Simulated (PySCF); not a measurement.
# Energy and gradient calculation of C$_{2}$H$_{5}$Si

C$_{2}$H$_{5}$Si, multiplicity 2, SMILES C=C[SiH2], computed with HF/def2-SVP, UHF (PySCF 2.14.0).

The geometry comes from this level: PBE0-D4/def2-TZVP. Figures and captions count atoms from 1; the log counts them from 0 in places.

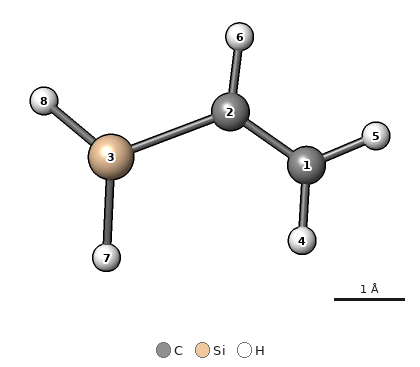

Figure 1. The structure as given in the input (ball-and-stick view, seen on its broad side; atoms are numbered from 1 in the order of the input).

Key numbers:

```tsv
quantity	value
outcome	converged
total energy	−367.367853 hartree
basis functions	71
largest force	0.810 eV/Å
⟨S²⟩	0.910
dipole moment	0.74 D
hardware	1 thread of Arm Neoverse V2, 24 GiB of memory available, shared host
wall time	2.8 s
peak memory	0.14 GiB
```

Remarks:

Also noted for this run: the logged alpha LUMO, the gap or both are in doubt; spin contamination. ⟨S²⟩ is 0.91 against 0.75 for a pure state: the solution is spin-contaminated.

Input (input.py):
```python
from pyscf import gto

system = gto.Mole()
system.atom = '''
C   -0.408600   0.930200  -0.877900
C   -0.357700   0.348900   0.326600
Si   0.886400  -0.913500   0.807600
H    0.266200   0.644900  -1.679900
H   -1.129000   1.708400  -1.111700
H   -1.056700   0.689200   1.089200
H    1.531500  -1.544100  -0.375100
H    0.360000  -1.921200   1.765400
'''
system.max_memory = 1860
system.charge = 0
system.basis = 'def2-svp'
system.verbose = 4
system.spin = 1
system.build()

mf = system.UHF()
mf.conv_tol = 1e-10
mf.kernel()
if not mf.converged:
    mf = mf.newton().run(mf.mo_coeff, mf.mo_occ)

e_tot = mf.e_tot
print('E = %.10f Eh' % e_tot)
grad = mf.nuc_grad_method().kernel()
mf.analyze()
```

Launch command:
```bash
OMP_NUM_THREADS=1 python input.py
```

The program's output:
```
PySCF version 2.14.0

[INPUT] num. atoms = 8
[INPUT] num. electrons = 31
[INPUT] charge = 0
[INPUT] spin (= nelec alpha-beta = 2S) = 1
[INPUT] symmetry False subgroup None
[INPUT] Mole.unit = angstrom
[INPUT] Symbol           X                Y                Z      unit          X                Y                Z       unit  Magmom
[INPUT]  1 C     -0.408600000000   0.930200000000  -0.877900000000 AA   -0.772142094497   1.757823241070  -1.658990564756 Bohr   0.0
[INPUT]  2 C     -0.357700000000   0.348900000000   0.326600000000 AA   -0.675955034757   0.659325444861   0.617184552283 Bohr   0.0
[INPUT]  3 Si     0.886400000000  -0.913500000000   0.807600000000 AA    1.675053236814  -1.726264814790   1.526142818199 Bohr   0.0
[INPUT]  4 H      0.266200000000   0.644900000000  -1.679900000000 AA    0.503045094359   1.218684377732  -3.174550916657 Bohr   0.0
[INPUT]  5 H     -1.129000000000   1.708400000000  -1.111700000000 AA   -2.133500794634   3.228408111207  -2.100808532679 Bohr   0.0
[INPUT]  6 H     -1.056700000000   0.689200000000   1.089200000000 AA   -1.996873595828   1.302399245050   2.058289694876 Bohr   0.0
[INPUT]  7 H      1.531500000000  -1.544100000000  -0.375100000000 AA    2.894115559771  -2.917926108941  -0.708836269324 Bohr   0.0
[INPUT]  8 H      0.360000000000  -1.921200000000   1.765400000000 AA    0.680301404843  -3.630541830514   3.336122500307 Bohr   0.0

nuclear repulsion = 90.6432122759736
number of shells = 35
number of NR pGTOs = 119
number of NR cGTOs = 71
basis = def2-svp
ecp = {}

******** <class 'pyscf.scf.uhf.UHF'> ********
method = UHF
initial guess = minao
damping factor = 0
level_shift factor = 0
DIIS = <class 'pyscf.scf.diis.CDIIS'>
diis_start_cycle = 1
diis_space = 8
diis_damp = 0
SCF conv_tol = 1e-10
SCF conv_tol_grad = None
SCF max_cycles = 50
direct_scf = True
direct_scf_tol = 1e-13
number electrons alpha = 16  beta = 15
Set gradient conv threshold to 1e-05
init E= -367.470231132868
  alpha nocc = 16  HOMO = -0.107210168025117  LUMO = 0.0498613169795412
  beta  nocc = 15  HOMO = -0.30706400713157  LUMO = -0.107210168025117

WARN: HOMO -0.107210168025117 >= LUMO -0.107210168025117

cycle= 1 E= -367.31531102695  delta_E= 0.155  |g|= 0.204  |ddm|= 1.87
  alpha nocc = 16  HOMO = -0.290889564179767  LUMO = 0.149877497340734
  beta  nocc = 15  HOMO = -0.391779072159818  LUMO = 0.0202156116846637
  HOMO = -0.29088956418  LUMO = 0.0202156116847  gap/eV = 8.46560
cycle= 2 E= -367.357861507757  delta_E= -0.0426  |g|= 0.0637  |ddm|= 0.318
  alpha nocc = 16  HOMO = -0.288574208667041  LUMO = 0.169432228547512
  beta  nocc = 15  HOMO = -0.379115152174256  LUMO = 0.0557427580922782
  HOMO = -0.288574208667  LUMO = 0.0557427580923  gap/eV = 9.36934
cycle= 3 E= -367.364706198047  delta_E= -0.00684  |g|= 0.0222  |ddm|= 0.157
  alpha nocc = 16  HOMO = -0.299314631832753  LUMO = 0.164228061233559
  beta  nocc = 15  HOMO = -0.389540322899801  LUMO = 0.0553492822813024
  HOMO = -0.299314631833  LUMO = 0.0553492822813  gap/eV = 9.65090
cycle= 4 E= -367.365818583577  delta_E= -0.00111  |g|= 0.0132  |ddm|= 0.0543
  alpha nocc = 16  HOMO = -0.302843762572884  LUMO = 0.165432949877984
  beta  nocc = 15  HOMO = -0.389822632286995  LUMO = 0.0584073293716068
  HOMO = -0.302843762573  LUMO = 0.0584073293716  gap/eV = 9.83014
cycle= 5 E= -367.366388537753  delta_E= -0.00057  |g|= 0.00907  |ddm|= 0.041
  alpha nocc = 16  HOMO = -0.304055667260094  LUMO = 0.165427161378942
  beta  nocc = 15  HOMO = -0.392218234572572  LUMO = 0.0602563131256586
  HOMO = -0.30405566726  LUMO = 0.0602563131257  gap/eV = 9.91343
cycle= 6 E= -367.366720693007  delta_E= -0.000332  |g|= 0.00774  |ddm|= 0.026
  alpha nocc = 16  HOMO = -0.305408008151535  LUMO = 0.166234943410608
  beta  nocc = 15  HOMO = -0.394183164068614  LUMO = 0.06120905982432
  HOMO = -0.305408008152  LUMO = 0.0612090598243  gap/eV = 9.97616
cycle= 7 E= -367.36715234012  delta_E= -0.000432  |g|= 0.00648  |ddm|= 0.0367
  alpha nocc = 16  HOMO = -0.307547077210806  LUMO = 0.168918430564247
  beta  nocc = 15  HOMO = -0.399100937943613  LUMO = 0.0634397912108571
  HOMO = -0.307547077211  LUMO = 0.0634397912109  gap/eV = 10.09507
cycle= 8 E= -367.367770618297  delta_E= -0.000618  |g|= 0.00314  |ddm|= 0.0821
  alpha nocc = 16  HOMO = -0.308476698201897  LUMO = 0.169810249628329
  beta  nocc = 15  HOMO = -0.401319613861257  LUMO = 0.0640002800876638
  HOMO = -0.308476698202  LUMO = 0.0640002800877  gap/eV = 10.13561
cycle= 9 E= -367.367850361012  delta_E= -7.97e-05  |g|= 0.00106  |ddm|= 0.0369
  alpha nocc = 16  HOMO = -0.308164329679911  LUMO = 0.169056908926327
  beta  nocc = 15  HOMO = -0.399719766171679  LUMO = 0.0637560298441131
  HOMO = -0.30816432968  LUMO = 0.0637560298441  gap/eV = 10.12047
cycle= 10 E= -367.367849326548  delta_E= 1.03e-06  |g|= 0.000662  |ddm|= 0.00739
  alpha nocc = 16  HOMO = -0.308505868939637  LUMO = 0.169645923219539
  beta  nocc = 15  HOMO = -0.40082015549627  LUMO = 0.0640568856550954
  HOMO = -0.30850586894  LUMO = 0.0640568856551  gap/eV = 10.13795
cycle= 11 E= -367.367852643877  delta_E= -3.32e-06  |g|= 0.000229  |ddm|= 0.00854
  alpha nocc = 16  HOMO = -0.308454441163595  LUMO = 0.169533282130704
  beta  nocc = 15  HOMO = -0.40060425204708  LUMO = 0.0640084349844274
  HOMO = -0.308454441164  LUMO = 0.0640084349844  gap/eV = 10.13523
cycle= 12 E= -367.367852842291  delta_E= -1.98e-07  |g|= 7.99e-05  |ddm|= 0.0019
  alpha nocc = 16  HOMO = -0.308481784733177  LUMO = 0.169569523391058
  beta  nocc = 15  HOMO = -0.400674710150763  LUMO = 0.0640123455823649
  HOMO = -0.308481784733  LUMO = 0.0640123455824  gap/eV = 10.13608
cycle= 13 E= -367.367852864299  delta_E= -2.2e-08  |g|= 2.72e-05  |ddm|= 0.000647
  alpha nocc = 16  HOMO = -0.308469881266838  LUMO = 0.169556963196307
  beta  nocc = 15  HOMO = -0.400644488419538  LUMO = 0.0640083242445821
  HOMO = -0.308469881267  LUMO = 0.0640083242446  gap/eV = 10.13565
cycle= 14 E= -367.367852867061  delta_E= -2.76e-09  |g|= 9.54e-06  |ddm|= 0.000232
  alpha nocc = 16  HOMO = -0.308473831896889  LUMO = 0.169560568942158
  beta  nocc = 15  HOMO = -0.400649085822931  LUMO = 0.0640092024692085
  HOMO = -0.308473831897  LUMO = 0.0640092024692  gap/eV = 10.13578
cycle= 15 E= -367.367852867404  delta_E= -3.43e-10  |g|= 3.24e-06  |ddm|= 5.63e-05
  alpha nocc = 16  HOMO = -0.308474294100982  LUMO = 0.169560696587043
  beta  nocc = 15  HOMO = -0.400649464028003  LUMO = 0.0640103364904636
  HOMO = -0.308474294101  LUMO = 0.0640103364905  gap/eV = 10.13582
cycle= 16 E= -367.367852867429  delta_E= -2.54e-11  |g|= 1e-06  |ddm|= 1.48e-05
  alpha nocc = 16  HOMO = -0.308474392245116  LUMO = 0.169560748763582
  beta  nocc = 15  HOMO = -0.400649621454995  LUMO = 0.0640102716620827
  HOMO = -0.308474392245  LUMO = 0.0640102716621  gap/eV = 10.13582
```

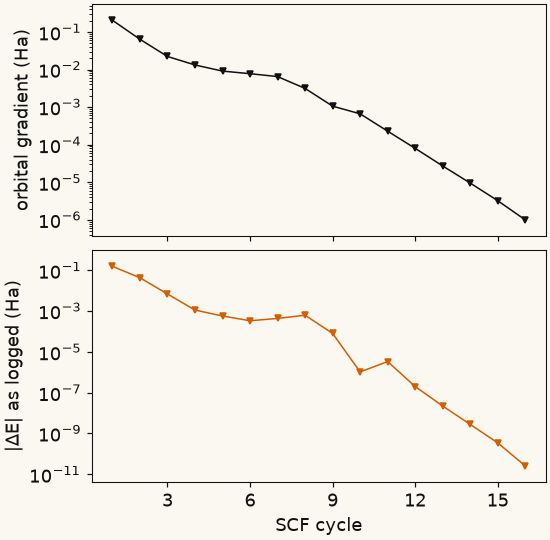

Figure 2. Convergence of the self-consistent field: orbital gradient and size of the energy change against the SCF cycle. The residual falls at every step.

```
Extra cycle  E= -367.367852867432  delta_E= -2.96e-12  |g|= 6.6e-07  |ddm|= 2.05e-06
converged SCF energy = -367.367852867432  <S^2> = 0.90975104  2S+1 = 2.1538348
E = -367.3678528674 Eh

******** <class 'pyscf.grad.uhf.Gradients'> for <class 'pyscf.scf.uhf.UHF'> ********
unit = Eh/Bohr
--------------- UHF gradients ---------------
         x                y                z
0 C     0.0014789585    -0.0076558353     0.0136768525
1 C     0.0044371259     0.0030570439    -0.0116910891
2 Si    -0.0062271723     0.0065437255    -0.0029164352
3 H     0.0010087283    -0.0007149246    -0.0002997984
4 H    -0.0009958581     0.0004740702     0.0001049886
5 H    -0.0004680708    -0.0001018590     0.0011327415
6 H     0.0013852076    -0.0002997987    -0.0018764899
7 H    -0.0006189189    -0.0013024219     0.0018692300
----------------------------------------------
**** SCF Summaries ****
Total Energy =                        -367.367852867432248
Nuclear Repulsion Energy =              90.643212275973639
One-electron Energy =                 -685.520466645893407
Two-electron Energy =                  227.509401502487492
Two-electron Coulomb Energy =          259.997506010804159
DFT Exchange-Correlation Energy =      -32.488104508316667
HOMO-LUMO gap [eV] =                    10.135823976108753
**** MO energy ****
                             alpha | beta                alpha | beta
MO #1   energy= -68.7530852142018  | -68.7472382457712  occ= 1 | 1
MO #2   energy= -11.2516510832011  | -11.2389993586865  occ= 1 | 1
MO #3   energy= -11.2245193180157  | -11.234826152703   occ= 1 | 1
MO #4   energy= -6.12751522853008  | -6.11891327199992  occ= 1 | 1
MO #5   energy= -4.24373751001796  | -4.23045209755829  occ= 1 | 1
MO #6   energy= -4.2346849111984   | -4.23012183783688  occ= 1 | 1
MO #7   energy= -4.23440092075613  | -4.22241846789258  occ= 1 | 1
MO #8   energy= -1.03460488593956  | -1.0270765861791   occ= 1 | 1
MO #9   energy= -0.798212916921359 | -0.786820840176059 occ= 1 | 1
MO #10  energy= -0.69932418250236  | -0.675369757690677 occ= 1 | 1
MO #11  energy= -0.628316730193545 | -0.619429072625972 occ= 1 | 1
MO #12  energy= -0.568607960697346 | -0.562948732062589 occ= 1 | 1
MO #13  energy= -0.483161511524543 | -0.476544488762157 occ= 1 | 1
MO #14  energy= -0.460029372514298 | -0.461065271308685 occ= 1 | 1
MO #15  energy= -0.418463789126183 | -0.400649621454995 occ= 1 | 1
MO #16  energy= -0.308474392245116 | 0.0640102716620827 occ= 1 | 0
MO #17  energy= 0.136254426088997  | 0.169560748763582  occ= 0 | 0
MO #18  energy= 0.175161598408631  | 0.184284904751997  occ= 0 | 0
MO #19  energy= 0.188207241396322  | 0.211100883004014  occ= 0 | 0
MO #20  energy= 0.219436787732276  | 0.225511275008284  occ= 0 | 0
MO #21  energy= 0.224691768487664  | 0.240046902178329  occ= 0 | 0
MO #22  energy= 0.240348413877202  | 0.248857119736599  occ= 0 | 0
MO #23  energy= 0.296711832266701  | 0.301750295989959  occ= 0 | 0
MO #24  energy= 0.304847839391993  | 0.323266769399913  occ= 0 | 0
MO #25  energy= 0.448925572327088  | 0.45531072777995   occ= 0 | 0
MO #26  energy= 0.483324900564552  | 0.486594057339739  occ= 0 | 0
MO #27  energy= 0.521472974850024  | 0.572846867133268  occ= 0 | 0
MO #28  energy= 0.54832518218947   | 0.575863514507128  occ= 0 | 0
MO #29  energy= 0.593014288494622  | 0.604507525711175  occ= 0 | 0
MO #30  energy= 0.611296440310808  | 0.632087439139758  occ= 0 | 0
MO #31  energy= 0.660975868697837  | 0.672890975387733  occ= 0 | 0
MO #32  energy= 0.681043458494247  | 0.70380449836192   occ= 0 | 0
MO #33  energy= 0.701453846354981  | 0.729248121119213  occ= 0 | 0
MO #34  energy= 0.729691939346742  | 0.767606573695577  occ= 0 | 0
MO #35  energy= 0.745443185203479  | 0.77895256843692   occ= 0 | 0
MO #36  energy= 0.814355926678917  | 0.814875074788818  occ= 0 | 0
MO #37  energy= 0.859547506156737  | 0.838209991128796  occ= 0 | 0
MO #38  energy= 0.874838218732064  | 0.890824842777368  occ= 0 | 0
MO #39  energy= 0.879934254568165  | 0.892440279829687  occ= 0 | 0
MO #40  energy= 0.905398423423043  | 0.908067852025383  occ= 0 | 0
MO #41  energy= 0.922710489535648  | 0.933040040554562  occ= 0 | 0
MO #42  energy= 0.995339890633528  | 1.0037657842688    occ= 0 | 0
MO #43  energy= 1.08207091854091   | 1.08328943205503   occ= 0 | 0
MO #44  energy= 1.15260460170724   | 1.1600855359715    occ= 0 | 0
MO #45  energy= 1.17408795457569   | 1.17821973876468   occ= 0 | 0
MO #46  energy= 1.35003763324686   | 1.35083777606038   occ= 0 | 0
MO #47  energy= 1.43706410608706   | 1.45986533779423   occ= 0 | 0
MO #48  energy= 1.51732120652962   | 1.51741552650829   occ= 0 | 0
MO #49  energy= 1.72979575809557   | 1.73428069796169   occ= 0 | 0
MO #50  energy= 1.76130131445681   | 1.75999392166557   occ= 0 | 0
MO #51  energy= 1.84520744254426   | 1.84987060867781   occ= 0 | 0
MO #52  energy= 1.85306065968424   | 1.85521406525388   occ= 0 | 0
MO #53  energy= 1.87715825775824   | 1.87808248702311   occ= 0 | 0
MO #54  energy= 1.93497716563929   | 1.94048098770014   occ= 0 | 0
MO #55  energy= 1.96983437711065   | 1.97118711166486   occ= 0 | 0
MO #56  energy= 2.02413269200266   | 2.0286151294045    occ= 0 | 0
MO #57  energy= 2.09257285362037   | 2.09094993822421   occ= 0 | 0
MO #58  energy= 2.11897905481967   | 2.11687500595012   occ= 0 | 0
MO #59  energy= 2.17522268981165   | 2.17983417691754   occ= 0 | 0
MO #60  energy= 2.31184978320918   | 2.31114742686311   occ= 0 | 0
MO #61  energy= 2.32408630360032   | 2.32642066284447   occ= 0 | 0
MO #62  energy= 2.38937438555806   | 2.39264662726398   occ= 0 | 0
MO #63  energy= 2.4875907872773    | 2.49303804321253   occ= 0 | 0
MO #64  energy= 2.62210898413488   | 2.61775412908015   occ= 0 | 0
MO #65  energy= 2.62549924533715   | 2.63530683597888   occ= 0 | 0
MO #66  energy= 2.7181697201659    | 2.71730499612113   occ= 0 | 0
MO #67  energy= 2.77927575787759   | 2.78316728737096   occ= 0 | 0
MO #68  energy= 3.09842908627487   | 3.09980900423924   occ= 0 | 0
MO #69  energy= 3.12061617741541   | 3.12347029795749   occ= 0 | 0
MO #70  energy= 3.32954359075015   | 3.33224959274381   occ= 0 | 0
MO #71  energy= 3.56096990866054   | 3.56330713061166   occ= 0 | 0

To work with the spin densities directly, `use mulliken_meta_spin()` only printing them here.

 ** Mulliken spin pop alpha/beta on meta-lowdin orthogonal AOs **
 ** Mulliken Spin Density (per AO)  **
spin_pop of  0 C 1s       -0.00000
spin_pop of  0 C 2s        0.03819
spin_pop of  0 C 3s       -0.00085
spin_pop of  0 C 2px       0.20217
spin_pop of  0 C 2py       0.23668
spin_pop of  0 C 2pz       0.05932
spin_pop of  0 C 3px       0.00164
spin_pop of  0 C 3py       0.00195
spin_pop of  0 C 3pz       0.00030
spin_pop of  0 C 3dxy     -0.00055
spin_pop of  0 C 3dyz     -0.00014
spin_pop of  0 C 3dz^2    -0.00018
spin_pop of  0 C 3dxz     -0.00017
spin_pop of  0 C 3dx2-y2   -0.00005
spin_pop of  1 C 1s        0.00000
spin_pop of  1 C 2s       -0.03308
spin_pop of  1 C 3s        0.00038
spin_pop of  1 C 2px      -0.17033
spin_pop of  1 C 2py      -0.18932
spin_pop of  1 C 2pz      -0.05577
spin_pop of  1 C 3px      -0.00110
spin_pop of  1 C 3py      -0.00164
spin_pop of  1 C 3pz      -0.00010
spin_pop of  1 C 3dxy      0.00060
spin_pop of  1 C 3dyz      0.00020
spin_pop of  1 C 3dz^2     0.00020
spin_pop of  1 C 3dxz      0.00030
spin_pop of  1 C 3dx2-y2    0.00008
spin_pop of  2 Si 1s       -0.00000
spin_pop of  2 Si 2s        0.00003
spin_pop of  2 Si 3s        0.16553
spin_pop of  2 Si 4s        0.00398
spin_pop of  2 Si 2px       0.00000
spin_pop of  2 Si 2py       0.00000
spin_pop of  2 Si 2pz       0.00000
spin_pop of  2 Si 3px       0.39466
spin_pop of  2 Si 3py       0.19983
spin_pop of  2 Si 3pz       0.19246
spin_pop of  2 Si 4px       0.00015
spin_pop of  2 Si 4py       0.00004
spin_pop of  2 Si 4pz      -0.00001
spin_pop of  2 Si 3dxy      0.00130
spin_pop of  2 Si 3dyz      0.00033
spin_pop of  2 Si 3dz^2    -0.00025
spin_pop of  2 Si 3dxz      0.00059
spin_pop of  2 Si 3dx2-y2   -0.00145
spin_pop of  3 H 1s       -0.02510
spin_pop of  3 H 2s        0.00010
spin_pop of  3 H 2px       0.00007
spin_pop of  3 H 2py       0.00007
spin_pop of  3 H 2pz      -0.00001
spin_pop of  4 H 1s       -0.02516
spin_pop of  4 H 2s        0.00007
spin_pop of  4 H 2px       0.00008
spin_pop of  4 H 2py       0.00003
spin_pop of  4 H 2pz       0.00002
spin_pop of  5 H 1s        0.02018
spin_pop of  5 H 2s       -0.00001
spin_pop of  5 H 2px      -0.00003
spin_pop of  5 H 2py      -0.00006
spin_pop of  5 H 2pz      -0.00000
spin_pop of  6 H 1s       -0.00701
spin_pop of  6 H 2s        0.00014
spin_pop of  6 H 2px       0.00017
spin_pop of  6 H 2py      -0.00018
spin_pop of  6 H 2pz      -0.00034
spin_pop of  7 H 1s       -0.00872
spin_pop of  7 H 2s        0.00018
spin_pop of  7 H 2px      -0.00021
spin_pop of  7 H 2py      -0.00032
spin_pop of  7 H 2pz       0.00015
 ** Mulliken Spin Density (per atom)  **
spin density of  0 C =      0.53833
spin density of  1 C =     -0.44959
spin density of  2 Si =      0.95719
spin density of  3 H =     -0.02488
spin density of  4 H =     -0.02496
spin density of  5 H =      0.02007
spin density of  6 H =     -0.00723
spin density of  7 H =     -0.00893
 ** Mulliken pop alpha/beta on meta-lowdin orthogonal AOs **
 ** Mulliken pop       alpha | beta **
pop of  0 C 1s        0.99998 | 0.99998
pop of  0 C 2s        0.51734 | 0.47915
pop of  0 C 3s        0.00198 | 0.00283
pop of  0 C 2px       0.62009 | 0.41792
pop of  0 C 2py       0.63045 | 0.39376
pop of  0 C 2pz       0.56116 | 0.50183
pop of  0 C 3px       0.00331 | 0.00166
pop of  0 C 3py       0.00358 | 0.00162
pop of  0 C 3pz       0.00374 | 0.00345
pop of  0 C 3dxy      0.00066 | 0.00121
pop of  0 C 3dyz      0.00082 | 0.00096
pop of  0 C 3dz^2     0.00094 | 0.00112
pop of  0 C 3dxz      0.00082 | 0.00099
pop of  0 C 3dx2-y2    0.00017 | 0.00022
pop of  1 C 1s        0.99998 | 0.99998
pop of  1 C 2s        0.50082 | 0.53390
pop of  1 C 3s        0.00197 | 0.00159
pop of  1 C 2px       0.45270 | 0.62303
pop of  1 C 2py       0.46262 | 0.65194
pop of  1 C 2pz       0.51159 | 0.56736
pop of  1 C 3px       0.00140 | 0.00250
pop of  1 C 3py       0.00143 | 0.00308
pop of  1 C 3pz       0.00215 | 0.00225
pop of  1 C 3dxy      0.00124 | 0.00064
pop of  1 C 3dyz      0.00096 | 0.00076
pop of  1 C 3dz^2     0.00103 | 0.00083
pop of  1 C 3dxz      0.00091 | 0.00061
pop of  1 C 3dx2-y2    0.00016 | 0.00008
pop of  2 Si 1s        1.00000 | 1.00000
pop of  2 Si 2s        0.99998 | 0.99995
pop of  2 Si 3s        0.63698 | 0.47145
pop of  2 Si 4s        0.00647 | 0.00249
pop of  2 Si 2px       0.99999 | 0.99999
pop of  2 Si 2py       0.99999 | 0.99999
pop of  2 Si 2pz       0.99999 | 0.99999
pop of  2 Si 3px       0.59760 | 0.20294
pop of  2 Si 3py       0.48247 | 0.28264
pop of  2 Si 3pz       0.50242 | 0.30996
pop of  2 Si 4px       0.00325 | 0.00310
pop of  2 Si 4py       0.00486 | 0.00481
pop of  2 Si 4pz       0.00362 | 0.00362
pop of  2 Si 3dxy      0.00636 | 0.00506
pop of  2 Si 3dyz      0.00521 | 0.00488
pop of  2 Si 3dz^2     0.00195 | 0.00219
pop of  2 Si 3dxz      0.00430 | 0.00371
pop of  2 Si 3dx2-y2    0.00082 | 0.00227
pop of  3 H 1s        0.43754 | 0.46264
pop of  3 H 2s        0.00482 | 0.00472
pop of  3 H 2px       0.00046 | 0.00039
pop of  3 H 2py       0.00016 | 0.00009
pop of  3 H 2pz       0.00061 | 0.00062
pop of  4 H 1s        0.43494 | 0.46010
pop of  4 H 2s        0.00505 | 0.00498
pop of  4 H 2px       0.00054 | 0.00046
pop of  4 H 2py       0.00057 | 0.00054
pop of  4 H 2pz       0.00009 | 0.00007
pop of  5 H 1s        0.45548 | 0.43530
pop of  5 H 2s        0.00454 | 0.00455
pop of  5 H 2px       0.00044 | 0.00047
pop of  5 H 2py       0.00013 | 0.00019
pop of  5 H 2pz       0.00043 | 0.00043
pop of  6 H 1s        0.55485 | 0.56186
pop of  6 H 2s        0.00109 | 0.00096
pop of  6 H 2px       0.00054 | 0.00037
pop of  6 H 2py       0.00035 | 0.00053
pop of  6 H 2pz       0.00125 | 0.00160
pop of  7 H 1s        0.55248 | 0.56121
pop of  7 H 2s        0.00122 | 0.00105
pop of  7 H 2px       0.00020 | 0.00042
pop of  7 H 2py       0.00089 | 0.00121
pop of  7 H 2pz       0.00105 | 0.00090
In total            16.00000 | 15.00000
 ** Mulliken atomic charges   ( Nelec_alpha | Nelec_beta ) **
charge of  0C =     -0.15174  (     3.34503      2.80671 )
charge of  1C =     -0.32750  (     2.93896      3.38854 )
charge of  2Si =      0.44465  (     7.25627      6.29908 )
charge of  3H =      0.08794  (     0.44359      0.46847 )
charge of  4H =      0.09267  (     0.44119      0.46615 )
charge of  5H =      0.09802  (     0.46102      0.44095 )
charge of  6H =     -0.12340  (     0.55809      0.56531 )
charge of  7H =     -0.12065  (     0.55586      0.56479 )
Dipole moment(X, Y, Z, Debye): -0.38566,  0.55298, -0.29528
```
